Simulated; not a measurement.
## Run report: AlH2ClF2, molecular dynamics (part 1 of 3)

The run: molecular dynamics of AlH2ClF2. Method and program: RKS B3LYP/cc-pVDZ.

It belongs to a series of runs on one base structure; here: dynamics from the highest image of the converged band. Figures and captions count atoms from 1; the log counts them from 0 in places.

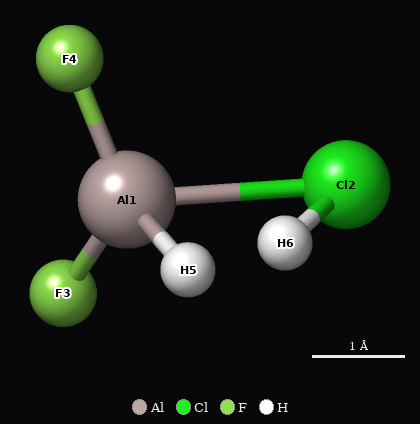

*The structure as given in the input (ball-and-stick view, seen at a tilt; atoms are numbered from 1 in the order of the input). Sticks mark near contacts.*

Bond lengths as drawn: Al–Cl 2.42 Å, Al–F 1.68 Å, Al–H 1.66 Å and Cl–H 1.47 Å.

**Input**
```yaml
crystal:
  periodic: [false, false, false]
  atoms:
    - { symbol: Al, position_ang: [0.016354, -0.386761, -0.071651] }
    - { symbol: Cl, position_ang: [0.01673, 0.069298, 2.309658] }
    - { symbol: F, position_ang: [1.468149, 0.138394, -0.739271] }
    - { symbol: F, position_ang: [-1.464499, 0.067517, -0.727275] }
    - { symbol: H, position_ang: [0.059135, -1.901574, 0.60658] }
    - { symbol: H, position_ang: [0.048032, -1.252473, 1.656959] }
basis:
  gaussian: { orbitals: cc-pVDZ }
hamiltonian:
  xc: b3lyp
md:
  timestep: 0.5
  n_steps: 200
  ensemble: nve
  temperature: 100.0
  initial_velocities: maxwell_boltzmann
  seed: 5520
```

Machine: 1 thread of Intel Xeon (Granite Rapids), 32 GiB of memory available, shared host.

Launch command:
```bash
dft run input.yaml --threads 1 --pin off --max-ram 2048MiB --backend cpu --events-out ev --progress --plain --runs-dir out
```

**Output**
```
Engine: dft, x86_64-unknown-linux-gnu
Functional definition: B3LYP
  parameter a0 = 0.2
  parameter ax = 0.72
  parameter ac = 0.81
  exchange = (1 - a0 - ax)*slater_x + ax*b88_x + a0*exact_x
  correlation = (1 - ac)*vwn_rpa_c + ac*lyp_c
792 factors; integrals over basis functions are off by at most 4.1e-4 eV
mean field evaluation 1: about -24586.8046 eV, gradient 4.9e1 eV
mean field evaluation 2: about -24577.0969 eV, gradient 9.4e1 eV
mean field evaluation 4: about -24590.6538 eV, gradient 1.2e0 eV
mean field evaluation 8: about -24590.6771 eV, gradient 2.3e-2 eV
mean field -24590.67711821 eV, -903.6907159347 hartree, gradient 1.1e-5 eV, S^2 0.000000; 0 other end points of the search recorded, 0 dependent functions left out
the calculation of the forces begins
reference -24590.67736175 eV, -903.6907248846 hartree; 25, 25 occupied and 49, 49 virtual orbitals, 792 factors
md step     0: t =     0.00 fs  T =   100.0 K  F+E_penalty+E_count = -24590.67711821 eV  E_kin = 0.051704 eV  conserved = -24590.62541421 eV  (25 SCF iters)
these checks for a lower state are left out or cut short: starts, cluster_reference, orbital_swaps, neighbouring_geometries, increment
792 factors; integrals over basis functions are off by at most 4.1e-4 eV
mean field evaluation 16: about -24590.6561 eV, gradient 3.6e-1 eV
mean field -24590.67604583 eV, -903.6906765255 hartree, gradient 2.2e-5 eV, S^2 0.000000; 0 other end points of the search recorded, 0 dependent functions left out
the calculation of the forces begins
reference -24590.67628966 eV, -903.6906854860 hartree; 25, 25 occupied and 49, 49 virtual orbitals, 792 factors
md step     1: t =     0.50 fs  T =    97.9 K  F+E_penalty+E_count = -24590.67604583 eV  E_kin = 0.050641 eV  conserved = -24590.62540491 eV  (23 SCF iters)
[... from here on the SCF iterations and repeated set-up lines of each step are left out, up to the last step ...]
md step     2: t =     1.00 fs  T =    92.6 K  F+E_penalty+E_count = -24590.67325415 eV  E_kin = 0.047869 eV  conserved = -24590.62538547 eV  (23 SCF iters)
md step     3: t =     1.50 fs  T =    84.5 K  F+E_penalty+E_count = -24590.66904795 eV  E_kin = 0.043690 eV  conserved = -24590.62535775 eV  (23 SCF iters)
md step     4: t =     2.00 fs  T =    74.5 K  F+E_penalty+E_count = -24590.66386224 eV  E_kin = 0.038537 eV  conserved = -24590.62532482 eV  (23 SCF iters)
md step     5: t =     2.50 fs  T =    63.7 K  F+E_penalty+E_count = -24590.65821362 eV  E_kin = 0.032923 eV  conserved = -24590.62529048 eV  (23 SCF iters)
md step     6: t =     3.00 fs  T =    53.0 K  F+E_penalty+E_count = -24590.65264535 eV  E_kin = 0.027387 eV  conserved = -24590.62525788 eV  (23 SCF iters)
md step     7: t =     3.50 fs  T =    43.4 K  F+E_penalty+E_count = -24590.64767460 eV  E_kin = 0.022445 eV  conserved = -24590.62523007 eV  (23 SCF iters)
md step     8: t =     4.00 fs  T =    35.8 K  F+E_penalty+E_count = -24590.64374317 eV  E_kin = 0.018534 eV  conserved = -24590.62520953 eV  (24 SCF iters)
md step     9: t =     4.50 fs  T =    30.9 K  F+E_penalty+E_count = -24590.64117745 eV  E_kin = 0.015979 eV  conserved = -24590.62519807 eV  (23 SCF iters)
md step    10: t =     5.00 fs  T =    28.9 K  F+E_penalty+E_count = -24590.64015964 eV  E_kin = 0.014963 eV  conserved = -24590.62519660 eV  (23 SCF iters)
md step    11: t =     5.50 fs  T =    30.0 K  F+E_penalty+E_count = -24590.64071290 eV  E_kin = 0.015508 eV  conserved = -24590.62520514 eV  (23 SCF iters)
md step    12: t =     6.00 fs  T =    33.8 K  F+E_penalty+E_count = -24590.64270125 eV  E_kin = 0.017478 eV  conserved = -24590.62522279 eV  (23 SCF iters)
md step    13: t =     6.50 fs  T =    39.8 K  F+E_penalty+E_count = -24590.64584426 eV  E_kin = 0.020596 eV  conserved = -24590.62524778 eV  (23 SCF iters)
md step    14: t =     7.00 fs  T =    47.3 K  F+E_penalty+E_count = -24590.64974583 eV  E_kin = 0.024468 eV  conserved = -24590.62527756 eV  (23 SCF iters)
md step    15: t =     7.50 fs  T =    55.4 K  F+E_penalty+E_count = -24590.65393511 eV  E_kin = 0.028626 eV  conserved = -24590.62530909 eV  (23 SCF iters)
md step    16: t =     8.00 fs  T =    63.0 K  F+E_penalty+E_count = -24590.65791632 eV  E_kin = 0.032577 eV  conserved = -24590.62533885 eV  (23 SCF iters)
md step    17: t =     8.50 fs  T =    69.4 K  F+E_penalty+E_count = -24590.66122391 eV  E_kin = 0.035861 eV  conserved = -24590.62536329 eV  (23 SCF iters)
md step    18: t =     9.00 fs  T =    73.7 K  F+E_penalty+E_count = -24590.66347825 eV  E_kin = 0.038099 eV  conserved = -24590.62537944 eV  (23 SCF iters)
md step    19: t =     9.50 fs  T =    75.5 K  F+E_penalty+E_count = -24590.66443507 eV  E_kin = 0.039050 eV  conserved = -24590.62538493 eV  (23 SCF iters)
md step    20: t =    10.00 fs  T =    74.7 K  F+E_penalty+E_count = -24590.66402278 eV  E_kin = 0.038645 eV  conserved = -24590.62537808 eV  (23 SCF iters)
md step    21: t =    10.50 fs  T =    71.6 K  F+E_penalty+E_count = -24590.66236325 eV  E_kin = 0.037004 eV  conserved = -24590.62535920 eV  (25 SCF iters)
md step    22: t =    11.00 fs  T =    66.6 K  F+E_penalty+E_count = -24590.65976719 eV  E_kin = 0.034437 eV  conserved = -24590.62533003 eV  (23 SCF iters)
md step    23: t =    11.50 fs  T =    60.8 K  F+E_penalty+E_count = -24590.65670459 eV  E_kin = 0.031410 eV  conserved = -24590.62529425 eV  (23 SCF iters)
md step    24: t =    12.00 fs  T =    55.1 K  F+E_penalty+E_count = -24590.65374806 eV  E_kin = 0.028491 eV  conserved = -24590.62525661 eV  (23 SCF iters)
md step    25: t =    12.50 fs  T =    50.8 K  F+E_penalty+E_count = -24590.65149627 eV  E_kin = 0.026274 eV  conserved = -24590.62522273 eV  (23 SCF iters)
md step    26: t =    13.00 fs  T =    48.9 K  F+E_penalty+E_count = -24590.65048576 eV  E_kin = 0.025288 eV  conserved = -24590.62519812 eV  (23 SCF iters)
md step    27: t =    13.50 fs  T =    50.1 K  F+E_penalty+E_count = -24590.65110499 eV  E_kin = 0.025918 eV  conserved = -24590.62518724 eV  (23 SCF iters)
md step    28: t =    14.00 fs  T =    54.8 K  F+E_penalty+E_count = -24590.65352520 eV  E_kin = 0.028332 eV  conserved = -24590.62519272 eV  (23 SCF iters)
md step    29: t =    14.50 fs  T =    62.8 K  F+E_penalty+E_count = -24590.65766109 eV  E_kin = 0.032446 eV  conserved = -24590.62521467 eV  (23 SCF iters)
md step    30: t =    15.00 fs  T =    73.3 K  F+E_penalty+E_count = -24590.66316964 eV  E_kin = 0.037919 eV  conserved = -24590.62525071 eV  (23 SCF iters)
md step    31: t =    15.50 fs  T =    85.5 K  F+E_penalty+E_count = -24590.66948900 eV  E_kin = 0.044193 eV  conserved = -24590.62529620 eV  (23 SCF iters)
md step    32: t =    16.00 fs  T =    97.8 K  F+E_penalty+E_count = -24590.67591259 eV  E_kin = 0.050568 eV  conserved = -24590.62534495 eV  (23 SCF iters)
md step    33: t =    16.50 fs  T =   108.9 K  F+E_penalty+E_count = -24590.68168875 eV  E_kin = 0.056299 eV  conserved = -24590.62538978 eV  (29 SCF iters)
md step    34: t =    17.00 fs  T =   117.4 K  F+E_penalty+E_count = -24590.68613364 eV  E_kin = 0.060710 eV  conserved = -24590.62542358 eV  (29 SCF iters)
md step    35: t =    17.50 fs  T =   122.4 K  F+E_penalty+E_count = -24590.68874304 eV  E_kin = 0.063303 eV  conserved = -24590.62544034 eV  (29 SCF iters)
md step    36: t =    18.00 fs  T =   123.5 K  F+E_penalty+E_count = -24590.68928741 eV  E_kin = 0.063852 eV  conserved = -24590.62543559 eV  (30 SCF iters)
md step    37: t =    18.50 fs  T =   120.8 K  F+E_penalty+E_count = -24590.68787586 eV  E_kin = 0.062468 eV  conserved = -24590.62540831 eV  (30 SCF iters)
md step    38: t =    19.00 fs  T =   115.3 K  F+E_penalty+E_count = -24590.68496916 eV  E_kin = 0.059608 eV  conserved = -24590.62536139 eV  (30 SCF iters)
md step    39: t =    19.50 fs  T =   108.4 K  F+E_penalty+E_count = -24590.68132924 eV  E_kin = 0.056027 eV  conserved = -24590.62530244 eV  (30 SCF iters)
md step    40: t =    20.00 fs  T =   101.8 K  F+E_penalty+E_count = -24590.67789813 eV  E_kin = 0.052656 eV  conserved = -24590.62524262 eV  (23 SCF iters)
md step    41: t =    20.50 fs  T =    97.5 K  F+E_penalty+E_count = -24590.67562156 eV  E_kin = 0.050427 eV  conserved = -24590.62519471 eV  (25 SCF iters)
md step    42: t =    21.00 fs  T =    96.9 K  F+E_penalty+E_count = -24590.67525188 eV  E_kin = 0.050082 eV  conserved = -24590.62516968 eV  (23 SCF iters)
md step    43: t =    21.50 fs  T =   100.6 K  F+E_penalty+E_count = -24590.67718309 eV  E_kin = 0.052011 eV  conserved = -24590.62517248 eV  (23 SCF iters)
md step    44: t =    22.00 fs  T =   108.6 K  F+E_penalty+E_count = -24590.68137194 eV  E_kin = 0.056171 eV  conserved = -24590.62520130 eV  (23 SCF iters)
md step    45: t =    22.50 fs  T =   120.1 K  F+E_penalty+E_count = -24590.68736921 eV  E_kin = 0.062122 eV  conserved = -24590.62524752 eV  (23 SCF iters)
md step    46: t =    23.00 fs  T =   133.8 K  F+E_penalty+E_count = -24590.69445350 eV  E_kin = 0.069155 eV  conserved = -24590.62529870 eV  (22 SCF iters)
md step    47: t =    23.50 fs  T =   147.9 K  F+E_penalty+E_count = -24590.70182264 eV  E_kin = 0.076480 eV  conserved = -24590.62534267 eV  (23 SCF iters)
md step    48: t =    24.00 fs  T =   161.3 K  F+E_penalty+E_count = -24590.70878381 eV  E_kin = 0.083413 eV  conserved = -24590.62537041 eV  (23 SCF iters)
md step    49: t =    24.50 fs  T =   173.1 K  F+E_penalty+E_count = -24590.71489484 eV  E_kin = 0.089517 eV  conserved = -24590.62537828 eV  (24 SCF iters)
md step    50: t =    25.00 fs  T =   183.1 K  F+E_penalty+E_count = -24590.72002869 eV  E_kin = 0.094662 eV  conserved = -24590.62536688 eV  (24 SCF iters)
md step    51: t =    25.50 fs  T =   191.5 K  F+E_penalty+E_count = -24590.72436468 eV  E_kin = 0.099024 eV  conserved = -24590.62534074 eV  (24 SCF iters)
md step    52: t =    26.00 fs  T =   199.2 K  F+E_penalty+E_count = -24590.72831997 eV  E_kin = 0.103013 eV  conserved = -24590.62530672 eV  (24 SCF iters)
md step    53: t =    26.50 fs  T =   207.3 K  F+E_penalty+E_count = -24590.73244443 eV  E_kin = 0.107173 eV  conserved = -24590.62527192 eV  (23 SCF iters)
md step    54: t =    27.00 fs  T =   216.7 K  F+E_penalty+E_count = -24590.73730254 eV  E_kin = 0.112059 eV  conserved = -24590.62524392 eV  (23 SCF iters)
md step    55: t =    27.50 fs  T =   228.5 K  F+E_penalty+E_count = -24590.74335460 eV  E_kin = 0.118125 eV  conserved = -24590.62522919 eV  (23 SCF iters)
md step    56: t =    28.00 fs  T =   243.0 K  F+E_penalty+E_count = -24590.75085330 eV  E_kin = 0.125620 eV  conserved = -24590.62523291 eV  (23 SCF iters)
md step    57: t =    28.50 fs  T =   260.1 K  F+E_penalty+E_count = -24590.75976507 eV  E_kin = 0.134507 eV  conserved = -24590.62525758 eV  (23 SCF iters)
md step    58: t =    29.00 fs  T =   279.3 K  F+E_penalty+E_count = -24590.76973259 eV  E_kin = 0.144430 eV  conserved = -24590.62530225 eV  (28 SCF iters)
md step    59: t =    29.50 fs  T =   299.3 K  F+E_penalty+E_count = -24590.78009497 eV  E_kin = 0.154734 eV  conserved = -24590.62536105 eV  (28 SCF iters)
md step    60: t =    30.00 fs  T =   318.3 K  F+E_penalty+E_count = -24590.78998557 eV  E_kin = 0.164563 eV  conserved = -24590.62542235 eV  (28 SCF iters)
md step    61: t =    30.50 fs  T =   334.7 K  F+E_penalty+E_count = -24590.79851812 eV  E_kin = 0.173049 eV  conserved = -24590.62546913 eV  (28 SCF iters)
md step    62: t =    31.00 fs  T =   347.3 K  F+E_penalty+E_count = -24590.80504972 eV  E_kin = 0.179567 eV  conserved = -24590.62548271 eV  (25 SCF iters)
md step    63: t =    31.50 fs  T =   355.9 K  F+E_penalty+E_count = -24590.80946491 eV  E_kin = 0.184016 eV  conserved = -24590.62544898 eV  (28 SCF iters)
md step    64: t =    32.00 fs  T =   361.7 K  F+E_penalty+E_count = -24590.81237744 eV  E_kin = 0.187010 eV  conserved = -24590.62536708 eV  (28 SCF iters)
md step    65: t =    32.50 fs  T =   367.2 K  F+E_penalty+E_count = -24590.81511987 eV  E_kin = 0.189863 eV  conserved = -24590.62525693 eV  (28 SCF iters)
md step    66: t =    33.00 fs  T =   375.7 K  F+E_penalty+E_count = -24590.81942642 eV  E_kin = 0.194270 eV  conserved = -24590.62515646 eV  (29 SCF iters)
md step    67: t =    33.50 fs  T =   390.2 K  F+E_penalty+E_count = -24590.82684934 eV  E_kin = 0.201741 eV  conserved = -24590.62510837 eV  (29 SCF iters)
md step    68: t =    34.00 fs  T =   411.9 K  F+E_penalty+E_count = -24590.83811501 eV  E_kin = 0.212975 eV  conserved = -24590.62514002 eV  (28 SCF iters)
md step    69: t =    34.50 fs  T =   440.0 K  F+E_penalty+E_count = -24590.85272309 eV  E_kin = 0.227476 eV  conserved = -24590.62524721 eV  (29 SCF iters)
md step    70: t =    35.00 fs  T =   471.2 K  F+E_penalty+E_count = -24590.86901599 eV  E_kin = 0.243621 eV  conserved = -24590.62539524 eV  (29 SCF iters)
md step    71: t =    35.50 fs  T =   501.3 K  F+E_penalty+E_count = -24590.88470712 eV  E_kin = 0.259172 eV  conserved = -24590.62553532 eV  (28 SCF iters)
md step    72: t =    36.00 fs  T =   526.1 K  F+E_penalty+E_count = -24590.89762539 eV  E_kin = 0.272000 eV  conserved = -24590.62562583 eV  (29 SCF iters)
md step    73: t =    36.50 fs  T =   542.9 K  F+E_penalty+E_count = -24590.90635715 eV  E_kin = 0.280711 eV  conserved = -24590.62564655 eV  (29 SCF iters)
md step    74: t =    37.00 fs  T =   551.2 K  F+E_penalty+E_count = -24590.91056966 eV  E_kin = 0.284969 eV  conserved = -24590.62560085 eV  (29 SCF iters)
md step    75: t =    37.50 fs  T =   552.1 K  F+E_penalty+E_count = -24590.91097739 eV  E_kin = 0.285470 eV  conserved = -24590.62550782 eV  (29 SCF iters)
md step    76: t =    38.00 fs  T =   548.6 K  F+E_penalty+E_count = -24590.90905214 eV  E_kin = 0.283659 eV  conserved = -24590.62539350 eV  (29 SCF iters)
md step    77: t =    38.50 fs  T =   544.1 K  F+E_penalty+E_count = -24590.90661700 eV  E_kin = 0.281334 eV  conserved = -24590.62528323 eV  (29 SCF iters)
md step    78: t =    39.00 fs  T =   542.0 K  F+E_penalty+E_count = -24590.90544329 eV  E_kin = 0.280246 eV  conserved = -24590.62519690 eV  (28 SCF iters)
md step    79: t =    39.50 fs  T =   545.0 K  F+E_penalty+E_count = -24590.90692211 eV  E_kin = 0.281774 eV  conserved = -24590.62514845 eV  (27 SCF iters)
md step    80: t =    40.00 fs  T =   554.5 K  F+E_penalty+E_count = -24590.91183639 eV  E_kin = 0.286691 eV  conserved = -24590.62514502 eV  (25 SCF iters)
md step    81: t =    40.50 fs  T =   570.7 K  F+E_penalty+E_count = -24590.92024333 eV  E_kin = 0.295056 eV  conserved = -24590.62518689 eV  (29 SCF iters)
md step    82: t =    41.00 fs  T =   592.2 K  F+E_penalty+E_count = -24590.93146934 eV  E_kin = 0.306202 eV  conserved = -24590.62526733 eV  (29 SCF iters)
md step    83: t =    41.50 fs  T =   616.7 K  F+E_penalty+E_count = -24590.94422337 eV  E_kin = 0.318851 eV  conserved = -24590.62537192 eV  (29 SCF iters)
md step    84: t =    42.00 fs  T =   640.9 K  F+E_penalty+E_count = -24590.95683479 eV  E_kin = 0.331356 eV  conserved = -24590.62547862 eV  (28 SCF iters)
md step    85: t =    42.50 fs  T =   661.6 K  F+E_penalty+E_count = -24590.96760829 eV  E_kin = 0.342048 eV  conserved = -24590.62556029 eV  (28 SCF iters)
md step    86: t =    43.00 fs  T =   676.3 K  F+E_penalty+E_count = -24590.97525167 eV  E_kin = 0.349661 eV  conserved = -24590.62559096 eV  (29 SCF iters)
md step    87: t =    43.50 fs  T =   684.1 K  F+E_penalty+E_count = -24590.97927552 eV  E_kin = 0.353720 eV  conserved = -24590.62555522 eV  (29 SCF iters)
md step    88: t =    44.00 fs  T =   686.1 K  F+E_penalty+E_count = -24590.98021477 eV  E_kin = 0.354755 eV  conserved = -24590.62546000 eV  (29 SCF iters)
```

The B3LYP/cc-pVDZ dynamics run behind this (6 atoms in its input) took 4.9 min of wall time on one thread of Intel Xeon 6975P-C (Granite Rapids). The machine was shared, and the program was a development build.
